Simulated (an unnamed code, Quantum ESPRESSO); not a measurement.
# Tuning the work function of W(100), part 6 of 7

Which overlayers raise and which lower the work function of W(100), and does electronegativity predict it?

Quantum ESPRESSO 7.5; plane-wave DFT, PBE, GBRV ultrasoft pseudopotentials; geometry by the unnamed code with PAW datasets.

So far. Step 9 (Projections on atomic orbitals, Ag overlayer): The atomic orbitals miss 0.1 % of the occupied states; for empty states the projections can miss much more. Step 10 (Geometry from the unnamed code, Au overlayer): The relaxation lowers the energy by 14 meV an atom. Held were the atoms numbered 1, 2 and 3; the forces quoted are those on the free ones.

## Step 11: SCF with pw.x, Au overlayer

Level of this step: plane-wave DFT, PBE, GBRV ultrasoft pseudopotentials (Quantum ESPRESSO 7.5).

Au.esm.in

```
&control
  prefix = 'Au.esm'
  outdir = './out'
  pseudo_dir = './pseudo'
  calculation = 'scf'
  tprnfor = .true.
/
&system
  ibrav = 0
  nat = 6
  ntyp = 2
  ecutwfc = 40
  ecutrho = 200
  occupations = 'smearing'
  smearing = 'mv'
  degauss = 0.02
  assume_isolated = 'esm'
  esm_bc = 'bc1'
/
&electrons
  conv_thr = 1e-07
  mixing_beta = 0.4
  electron_maxstep = 120
  mixing_mode = 'local-TF'
/
ATOMIC_SPECIES
  W   183.8400  w_pbe_v1.2.uspp.F.UPF
  Au  196.9666  au_pbe_v1.uspp.F.UPF
CELL_PARAMETERS angstrom
  3.16000000000000 0.00000000000000 0.00000000000000
  0.00000000000000 3.16000000000000 0.00000000000000
  0.00000000000000 0.00000000000000 25.32000000000000
ATOMIC_POSITIONS crystal
  W   0.000000000000 0.000000000000 -0.159763152509
  W   0.500000000000 0.500000000000 -0.097361888709
  W   0.000000000000 0.000000000000 -0.034960624809
  W   0.500000000000 0.500000000000 0.027804879653
  W   -0.000000000000 -0.000000000000 0.089149574461
  Au  0.500000000000 0.500000000000 0.159763152509
K_POINTS automatic
  8 8 1 0 0 0
```

Run with:

```console
OMP_NUM_THREADS=1 mpirun -n 4 pw.x -nk 4 -in Au.esm.in > Au.esm.out
```

Output:

```text
[banner, memory and clock lines left out]
Program PWSCF v.7.5 starts

          URL

     Message from routine setup:
     using ibrav=0 with symmetry is DISCOURAGED, use correct ibrav instead

     G-vector sticks info

     bravais-lattice index     =            0
     lattice parameter (alat)  =       5.9715  a.u.
     unit-cell volume          =    1706.2178 (a.u.)^3
     number of atoms/cell      =            6
     number of atomic types    =            2
     number of electrons       =        81.00
     number of Kohn-Sham states=           49
     kinetic-energy cutoff     =      40.0000  Ry
     charge density cutoff     =     200.0000  Ry
     scf convergence threshold =      1.0E-07
     mixing beta               =       0.4000
     number of iterations used =            8  local-TF  mixing
     Exchange-correlation= SLA  PW   PBE  PBE
                           (   1   4   3   4   0   0   0)

     Effective Screening Medium Method
     Boundary Conditions: Vacuum-Slab-Vacuum
     total charge in unit cell        =   0.0000
     grid points for fit at edges     =        4

     celldm(1)=   5.971535  celldm(2)=   0.000000  celldm(3)=   0.000000
     celldm(4)=   0.000000  celldm(5)=   0.000000  celldm(6)=   0.000000

     crystal axes: (cart. coord. in units of alat)
               a(1) = (   1.000000   0.000000   0.000000 )
               a(2) = (   0.000000   1.000000   0.000000 )
               a(3) = (   0.000000   0.000000   8.012658 )

     reciprocal axes: (cart. coord. in units 2 pi/alat)
               b(1) = (  1.000000  0.000000  0.000000 )
               b(2) = (  0.000000  1.000000  0.000000 )
               b(3) = (  0.000000  0.000000  0.124803 )

     PseudoPot. # 1 for W  read from file:
     ./pseudo/w_pbe_v1.2.uspp.F.UPF
     Pseudo is Ultrasoft + core correction, Zval = 14.0
     Generated by new atomic code, or converted to UPF format
     Using radial grid of  923 points,  8 beta functions with:
                l(1) =   0
                l(2) =   0
                l(3) =   0
                l(4) =   1
                l(5) =   1
                l(6) =   2
                l(7) =   2
                l(8) =   3
     Q(r) pseudized with  6 coefficients,  rinner =    1.350   1.350   1.350
                                                       1.350   1.350   1.350
                                                       1.350

     PseudoPot. # 2 for Au read from file:
     ./pseudo/au_pbe_v1.uspp.F.UPF
     Pseudo is Ultrasoft + core correction, Zval = 11.0
     Generated by new atomic code, or converted to UPF format
     Using radial grid of  985 points,  7 beta functions with:
                l(1) =   0
                l(2) =   0
                l(3) =   1
                l(4) =   1
                l(5) =   2
                l(6) =   2
                l(7) =   3
     Q(r) pseudized with  6 coefficients,  rinner =    1.900   1.900   1.900
                                                       1.900   1.900   1.900
                                                       1.900

     atomic species   valence    mass     pseudopotential
     W                14.00   183.84000     W ( 1.00)
     Au               11.00   196.96660     Au( 1.00)

      8 Sym. Ops. (no inversion) found

   Cartesian axes

     site n.     atom                  positions (alat units)
         1        W      tau(   1) = (   0.0000000   0.0000000  -1.2801275  )
         2        W      tau(   2) = (   0.5000000   0.5000000  -0.7801275  )
         3        W      tau(   3) = (   0.0000000   0.0000000  -0.2801275  )
         4        W      tau(   4) = (   0.5000000   0.5000000   0.2227910  )
         5        W      tau(   5) = (   0.0000000   0.0000000   0.7143251  )
         6        Au     tau(   6) = (   0.5000000   0.5000000   1.2801275  )

     number of k points=    15  Marzari-Vanderbilt smearing, width (Ry)=  0.0200
                       cart. coord. in units 2pi/alat
        k(    1) = (   0.0000000   0.0000000   0.0000000), wk =   0.0312500
        k(    2) = (   0.0000000   0.1250000   0.0000000), wk =   0.1250000
        k(    3) = (   0.0000000   0.2500000   0.0000000), wk =   0.1250000
        k(    4) = (   0.0000000   0.3750000   0.0000000), wk =   0.1250000
        k(    5) = (   0.0000000  -0.5000000   0.0000000), wk =   0.0625000
        k(    6) = (   0.1250000   0.1250000   0.0000000), wk =   0.1250000
        k(    7) = (   0.1250000   0.2500000   0.0000000), wk =   0.2500000
        k(    8) = (   0.1250000   0.3750000   0.0000000), wk =   0.2500000
        k(    9) = (   0.1250000  -0.5000000   0.0000000), wk =   0.1250000
        k(   10) = (   0.2500000   0.2500000   0.0000000), wk =   0.1250000
        k(   11) = (   0.2500000   0.3750000   0.0000000), wk =   0.2500000
        k(   12) = (   0.2500000  -0.5000000   0.0000000), wk =   0.1250000
        k(   13) = (   0.3750000   0.3750000   0.0000000), wk =   0.1250000
        k(   14) = (   0.3750000  -0.5000000   0.0000000), wk =   0.1250000
        k(   15) = (  -0.5000000  -0.5000000   0.0000000), wk =   0.0312500

     Dense  grid:    81503 G-vectors     FFT dimensions: (  27,  27, 216)

     Smooth grid:    57953 G-vectors     FFT dimensions: (  25,  25, 200)

     Check: negative core charge=   -0.000003

     Initial potential from superposition of free atoms

     starting charge      80.4982, renormalised to      81.0000

     negative rho (up, down):  3.243E-01 0.000E+00
     Starting wfcs are   74 randomized atomic wfcs

     Self-consistent Calculation

     iteration #  1     ecut=    40.00 Ry     beta= 0.40
     Davidson diagonalization with overlap
     ethr =  1.00E-02,  avg # of iterations =  1.2

     negative rho (up, down):  3.441E-01 0.000E+00

     total energy              =    -906.23651621 Ry
     estimated scf accuracy    <     203.84518287 Ry

     iteration #  2     ecut=    40.00 Ry     beta= 0.40
     Davidson diagonalization with overlap
     ethr =  1.00E-02,  avg # of iterations =  4.5

     negative rho (up, down):  3.390E-01 0.000E+00

     total energy              =    -909.66796953 Ry
     estimated scf accuracy    <       7.69288564 Ry

     iteration #  3     ecut=    40.00 Ry     beta= 0.40
     Davidson diagonalization with overlap
     ethr =  9.50E-03,  avg # of iterations =  1.9

     negative rho (up, down):  3.340E-01 0.000E+00

     total energy              =    -909.33106606 Ry
     estimated scf accuracy    <       5.77035433 Ry

     iteration #  4     ecut=    40.00 Ry     beta= 0.40
     Davidson diagonalization with overlap
[...]
k = 0.0000 0.3750 0.0000 (  7240 PWs)   bands (ev):

   -78.8310 -78.7012 -78.5948 -78.4731 -78.4376 -43.4631 -43.4335 -43.2371
   -43.1742 -42.9452 -42.9192 -42.8800 -42.8592 -42.6669 -42.5572 -42.5311
   -42.5023 -42.4618 -42.3259 -42.2905 -11.0793 -10.8175 -10.4687 -10.0890
    -9.5341  -8.9917  -8.7506  -8.6477  -8.4969  -8.1731  -7.7699  -7.3533
    -7.2795  -6.9828  -6.2592  -6.0341  -6.0090  -5.6152  -5.3054  -5.1841
    -4.5020  -4.3074  -4.2151  -3.9495  -3.2528  -3.1781  -2.9159  -2.7234
    -2.0316

          k = 0.0000-0.5000 0.0000 (  7184 PWs)   bands (ev):

   -78.8282 -78.6955 -78.5895 -78.4784 -78.4396 -43.5005 -43.4679 -43.2579
   -43.2158 -42.9567 -42.8819 -42.8730 -42.8169 -42.6160 -42.5866 -42.5721
   -42.5720 -42.4272 -42.3460 -42.2818 -10.6726 -10.5705 -10.1979 -10.1150
    -9.7151  -8.7976  -8.7920  -8.7555  -8.5452  -7.9254  -7.5611  -7.4288
    -7.0100  -6.8725  -6.2298  -6.2246  -6.1789  -5.7386  -5.0822  -4.8101
    -4.5955  -4.5115  -3.7989  -3.6254  -3.1508  -3.0583  -2.7793  -2.3227
    -2.1711

          k = 0.1250 0.1250 0.0000 (  7287 PWs)   bands (ev):

   -78.8423 -78.7222 -78.6112 -78.4583 -78.4283 -43.2669 -43.2309 -43.1901
   -43.1197 -43.0144 -43.0095 -42.9252 -42.7872 -42.7684 -42.5083 -42.4995
   -42.4383 -42.3872 -42.3001 -42.2996 -12.9672 -11.7784 -10.3185  -9.8917
    -9.7897  -9.3854  -9.3829  -8.6456  -8.5055  -8.4651  -8.3771  -8.1653
    -7.2022  -6.6903  -6.4327  -6.3345  -6.2049  -5.4594  -5.1769  -5.0552
    -4.8189  -4.5766  -3.8218  -3.7434  -3.5863  -2.9744  -2.5847  -2.4052
    -2.2769

          k = 0.1250 0.2500 0.0000 (  7281 PWs)   bands (ev):

   -78.8359 -78.7110 -78.6028 -78.4642 -78.4328 -43.3468 -43.3170 -43.2068
   -43.1152 -43.0671 -42.9971 -42.9201 -42.8163 -42.7452 -42.5597 -42.4841
   -42.4722 -42.3857 -42.3254 -42.3098 -12.0522 -11.1010 -10.0670  -9.7191
    -9.3446  -9.1917  -8.6977  -8.6684  -8.5635  -8.4861  -8.4268  -7.7157
    -7.1745  -7.0309  -6.9075  -6.5663  -6.4898  -5.6904  -5.6102  -5.0674
    -4.7428  -4.4124  -3.9992  -3.5775  -3.0410  -2.9584  -2.8616  -2.3976
    -2.0449

          k = 0.1250 0.3750 0.0000 (  7253 PWs)   bands (ev):

   -78.8295 -78.6992 -78.5930 -78.4727 -78.4367 -43.4328 -43.4025 -43.2575
   -43.1843 -43.0312 -42.9436 -42.9217 -42.8457 -42.7049 -42.5807 -42.5403
   -42.4464 -42.4288 -42.3473 -42.3170 -10.8737 -10.5003 -10.1386  -9.8036
    -9.2965  -9.0608  -8.8399  -8.5959  -8.4808  -8.1474  -7.8753  -7.5510
    -7.4048  -7.0826  -6.6318  -6.5333  -6.1000  -5.7395  -5.3667  -5.0103
    -4.7703  -4.3016  -4.0601  -3.6835  -3.1613  -2.8452  -2.7087  -2.3440
    -1.7652

          k = 0.1250-0.5000 0.0000 (  7286 PWs)   bands (ev):

   -78.8269 -78.6942 -78.5883 -78.4771 -78.4382 -43.4687 -43.4335 -43.2738
   -43.2350 -43.0193 -42.9456 -42.8837 -42.8481 -42.6527 -42.6283 -42.5397
   -42.4915 -42.4222 -42.3592 -42.3166 -10.3982 -10.2362  -9.9878  -9.8163
    -9.6020  -9.0201  -8.8491  -8.7013  -8.5788  -7.9771  -7.6547  -7.6156
    -7.2146  -7.0584  -6.7086  -6.1967  -5.6842  -5.6783  -5.2602  -4.7481
    -4.6080  -4.4427  -4.2740  -3.6524  -2.8958  -2.8733  -2.6644  -1.9708
    -1.8625

          k = 0.2500 0.2500 0.0000 (  7281 PWs)   bands (ev):

   -78.8308 -78.7028 -78.5960 -78.4675 -78.4338 -43.3217 -43.3180 -43.2604
   -43.1410 -43.1096 -43.0774 -42.9514 -42.8460 -42.7801 -42.5705 -42.4784
   -42.4489 -42.4100 -42.3656 -42.3145 -11.3199 -10.3666  -9.4308  -9.3567
    -9.2840  -8.8774  -8.6894  -8.5508  -8.4702  -8.2572  -8.0878  -7.7968
    -7.5542  -7.4915  -7.2038  -6.9942  -6.8172  -6.3974  -5.5849  -4.8439
    -4.7809  -4.4283  -4.1124  -3.3628  -2.6218  -2.2777  -2.2465  -2.1079
    -2.0295

          k = 0.2500 0.3750 0.0000 (  7315 PWs)   bands (ev):

   -78.8258 -78.6944 -78.5886 -78.4717 -78.4346 -43.3855 -43.3461 -43.2936
   -43.2406 -43.0985 -43.0430 -42.9614 -42.8684 -42.7940 -42.5675 -42.5049
   -42.4530 -42.4222 -42.3982 -42.3396 -10.5240  -9.8337  -9.4719  -9.4452
    -9.3657  -8.9797  -8.7480  -8.5021  -8.4666  -8.0652  -7.6625  -7.4750
    -7.4325  -7.3142  -7.1950  -6.8565  -6.6199  -6.3151  -5.3692  -4.9332
    -4.4065  -4.3454  -3.7360  -3.1181  -2.9428  -2.3172  -2.1153  -1.6702
    -1.5751

          k = 0.2500-0.5000 0.0000 (  7344 PWs)   bands (ev):

   -78.8238 -78.6909 -78.5852 -78.4738 -78.4349 -43.3957 -43.3734 -43.3333
   -43.2929 -43.0791 -43.0269 -42.9548 -42.8424 -42.7595 -42.6688 -42.4989
   -42.4236 -42.4186 -42.3924 -42.3901 -10.0679  -9.8481  -9.5925  -9.5117
    -9.4317  -9.1849  -8.7452  -8.6207  -8.4590  -8.1833  -7.5404  -7.5112
    -7.3051  -7.1675  -6.6265  -6.5287  -6.4315  -5.7029  -5.2863  -4.8153
    -4.6944  -3.8517  -3.6902  -2.9683  -2.9012  -2.3587  -2.1912  -1.5383
    -1.5294

          k = 0.3750 0.3750 0.0000 (  7350 PWs)   bands (ev):

   -78.8222 -78.6896 -78.5841 -78.4708 -78.4325 -43.4441 -43.3812 -43.2973
   -43.2093 -43.1441 -43.0595 -42.9241 -42.9213 -42.8361 -42.5864 -42.5482
   -42.5179 -42.4382 -42.4055 -42.3285 -10.3847  -9.9530  -9.5547  -9.4701
    -9.4265  -9.1088  -8.4108  -8.0269  -7.8899  -7.8639  -7.7761  -7.6106
    -7.4920  -7.0369  -7.0139  -6.7814  -6.5295  -6.2805  -5.1065  -4.0053
    -3.9785  -3.8497  -3.3415  -2.8958  -2.4344  -1.8932  -1.6544  -1.5873
    -1.4300

          k = 0.3750-0.5000 0.0000 (  7348 PWs)   bands (ev):

   -78.8206 -78.6876 -78.5822 -78.4705 -78.4316 -43.4539 -43.4525 -43.2812
   -43.2531 -43.0754 -43.0405 -42.9779 -42.8661 -42.8290 -42.6520 -42.6160
   -42.4915 -42.4796 -42.3557 -42.3492 -10.2908 -10.2244  -9.6654  -9.5133
    -9.4483  -9.1991  -8.4226  -8.1362  -7.9450  -7.7895  -7.7642  -7.5574
    -7.1992  -7.0823  -6.8094  -6.5418  -6.0687  -5.9068  -4.3530  -4.1257
    -3.7534  -3.0526  -2.8732  -2.6998  -2.2299  -1.9476  -1.5990  -1.3780
    -1.2395

          k =-0.5000-0.5000 0.0000 (  7320 PWs)   bands (ev):

   -78.8193 -78.6862 -78.5809 -78.4691 -78.4302 -43.4957 -43.4957 -43.2507
   -43.2507 -43.0818 -42.9518 -42.9518 -42.9344 -42.8223 -42.7264 -42.6077
   -42.5336 -42.5336 -42.3336 -42.3336 -10.4340 -10.3858  -9.7671  -9.5215
    -9.5215  -9.2667  -8.4191  -8.0799  -8.0799  -7.6640  -7.6640  -7.4743
    -7.0928  -6.8523  -6.8523  -6.7080  -5.5041  -5.5041  -3.5225  -3.5225
    -2.6971  -2.4072  -2.4072  -2.3999  -2.0193  -1.8189  -1.4764  -1.3970
    -0.9863

     the Fermi energy is    -4.5889 ev

!    total energy              =    -910.36933826 Ry
     estimated scf accuracy    <       0.00000005 Ry
     smearing contrib. (-TS)   =       0.00102492 Ry
     internal energy E=F+TS    =    -910.37036318 Ry

     The total energy is F=E-TS. E is the sum of the following terms:
     one-electron contribution =   13570.50251056 Ry
     hartree contribution      =   -6806.93461889 Ry
     xc contribution           =    -268.05943123 Ry
     ewald contribution        =   -7405.87882362 Ry

     convergence has been achieved in  46 iterations

     negative rho (up, down):  3.361E-01 0.000E+00

     Forces acting on atoms (cartesian axes, Ry/au):

     atom    1 type  1   force =     0.00000000    0.00000000    0.05264187
     atom    2 type  1   force =     0.00000000    0.00000000   -0.06014340
     atom    3 type  1   force =     0.00000000    0.00000000    0.00738954
     atom    4 type  1   force =     0.00000000    0.00000000   -0.00022193
     atom    5 type  1   force =     0.00000000    0.00000000    0.00058417
     atom    6 type  2   force =     0.00000000    0.00000000    0.00035849

     Total force =     0.080272     Total SCF correction =     0.001202

     XML data file, charge density, pseudopotentials, collected wavefunctions

Note: The following floating-point exceptions are signalling: IEEE_DIVIDE_BY_ZERO IEEE_UNDERFLOW_FLAG
Note: The following floating-point exceptions are signalling: IEEE_DIVIDE_BY_ZERO IEEE_UNDERFLOW_FLAG
Note: The following floating-point exceptions are signalling: IEEE_DIVIDE_BY_ZERO IEEE_UNDERFLOW_FLAG
Note: The following floating-point exceptions are signalling: IEEE_DIVIDE_BY_ZERO IEEE_UNDERFLOW_FLAG
```

Hardware: 4 MPI ranks of Arm Neoverse V2, shared host.

Read from the output:

```
free energy                                                    : -12386.2058 eV
Fermi energy                                                   : -4.589 eV
vacuum line at the lower end of the cell, over the Fermi level : 4.233 eV
vacuum line at the upper end of the cell, over the Fermi level : 4.945 eV
```

The potential energy, planar mean oscillates, so the rows of the table below give means over windows of 1.53 Å about each position, cut where the curve ends. Its maxima inside the range that stand out by 2 % of the span (Å: eV): -3.3: -7.99, -1.6: -8.57, -0.1: -8.41, 1.4: -8.60, 4.1: -0.534. Its minima: -4.0: -10.2, -2.5: -10.7, -0.9: -10.8, 0.7: -10.7, 2.2: -10.7, 4.5: -0.943.

Electrostatic potential energy of an electron; zero at the Fermi level. Table of potential energy, planar mean by z; means over each step:

```csv
z (Å),"potential energy, planar mean (eV)"
-11.89,4.23
-10.37,4.23
-8.84,4.23
-7.31,4.18
-5.78,2.76
-4.25,-7.55
-2.72,-9.44
-1.19,-9.70
0.34,-9.57
1.87,-9.56
3.40,-3.57
4.93,1.40
6.46,4.82
7.99,4.94
9.52,4.94
11.05,4.94
```

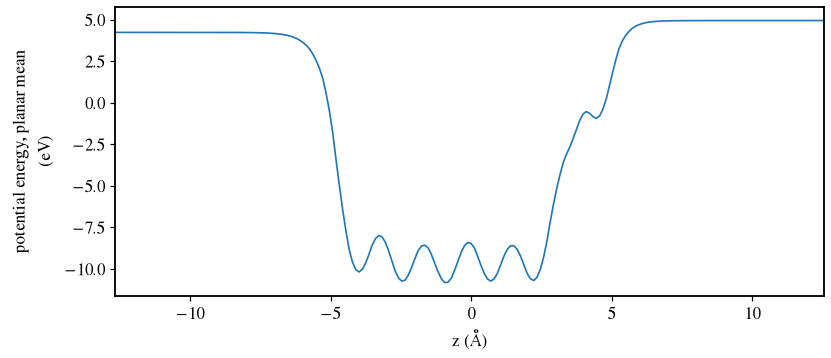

Potential energy, planar mean against z.

The covered face stands at 4.94 eV against 4.14 eV when clean.

Inside the slab this potential holds the local part of the pseudopotentials, which can be repulsive at the nuclei; only its value in the vacuum has a meaning of its own.

(Part 6 of 7 ends here.)

[Logs are printed without paths, hosts, clocks, repeated set-up lines and the standing remarks that a program may print on its own settings, such as how far it seeks lower states.]

[Hosts, paths, dates, database ids (printed as entryN), source tags and the programs' standing remarks are cut or masked in the printed files.]

[Maps of the electrostatic potential energy from the unnamed code leave out the sawtooth potential of an applied field or a dipole correction, so their vacuum need not be flat; planar profiles and work functions include it.]
